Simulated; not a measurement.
Question: 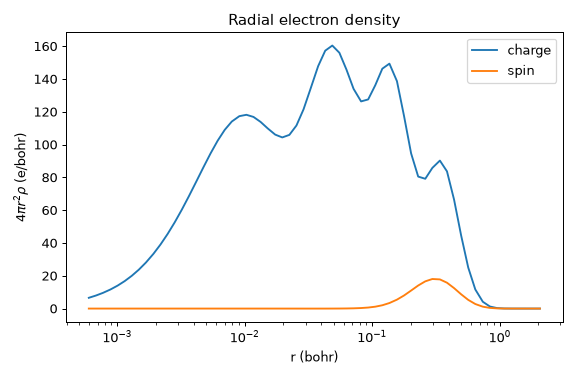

The figure shows the radial density 4 pi r^2 rho of an atom or ion with 54 electrons. All-electron calculation, scalar-relativistic Kohn-Sham, SCAN, spin-polarised, spherical densities, finite nucleus; meta-GGA in the generalised Kohn-Sham scheme; Fermi nuclear charge, rms radius of each element as measured or else 0.836 A^(1/3) + 0.57 fm. Program: a radial shooting solver on a logarithmic mesh with Libxc functionals. Describe its shells and estimate the nuclear charge.

Answer: D(r) has 4 maxima, at r = 0.0101, 0.0483, 0.132, 0.337 bohr, and minima at 0.0199, 0.0859, 0.247 bohr, inside which lie 1.86, 11.01, 30.00 electrons. The innermost maximum, from 1s, lies near gamma/Z bohr with gamma = sqrt(1 - (Z/c)^2) = 0.790, here 0.00941 bohr (found: 0.0101), and its height grows with Z. The curve was computed for the polonium ion Po30+ (Z = 84) in [Kr] 4d10 4f8; at this resolution the neighbouring elements of the same electron count fit nearly as well.

Timing: the run behind this needed 0.21 s of wall time on one thread (processor not recorded).
